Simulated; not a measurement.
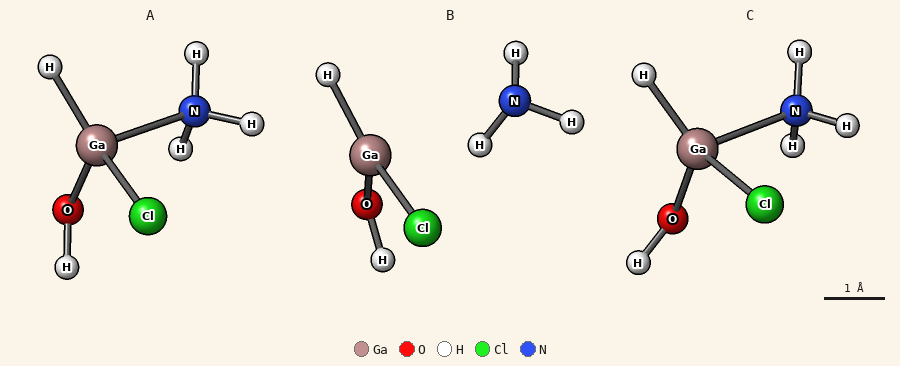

3 geometries from one relaxation of GaNH5OCl, in shuffled order. Style: ball-and-stick. Shown from a free direction.

The run was meant to prepare an end point of a later path (reaction) calculation, from a guessed geometry; whether the relaxed structure still is that end point isn't judged here.

These are results of RKS B3LYP-D4/def2-SVP, not measurements. Set-up: no spin polarisation; force threshold 0.03 eV/Å; at most 50 steps.

> Put them in the order of the run, from the start to the converged end.

B, A, C. They are steps 0, 4, 15, at +18.1 kcal/mol, +2.48 kcal/mol relative to the last. The Cl atom moves most after the best rigid fit: 0.87 Å. By element the largest moves are Cl 0.87 Å, H 0.75 Å, Ga 0.62 Å, N 0.40 Å, O 0.30 Å. Among the contacts that change: Ga–N 3.114 → 2.103 Å, Cl–Ga 2.178 → 2.215 Å, Ga–O 1.796 → 1.821 Å, H–N 1.042 → 1.025 Å. New bonds form, among them: Ga–N (3.11 → 2.10 Å). Among the angles between lasting bonds that change: H–Ga–Cl 122.8° → 117.3°, Ga–O–H 112.5° → 116.0°, H–N–H 107.1° → 109.4°. Among other motions, groups turn about Ga–O by about 65°. After 15 geometry steps the energy has fallen by 18.1 kcal/mol. Largest force component: 0.89 eV/Å at the start, 0.022 eV/Å at the end. The forces were under the threshold at step 13 (counted from 0), but the run went on from there.

Limits of the set-up: the start holds two separate molecules, 2.2 Å apart at their closest, whose relative position is a soft coordinate.

Timing: the B3LYP-D4/def2-SVP relaxation behind this (9 atoms in its input) took 49 s of wall time on 2 threads of Arm Neoverse V1, with a peak memory of 0.23 GiB. The command was `dft run input.yaml --threads 2 --pin off --max-ram 3072MiB --backend cpu --events-out ev --progress --plain --runs-dir out`. The host was shared with other jobs. The program was a development build.
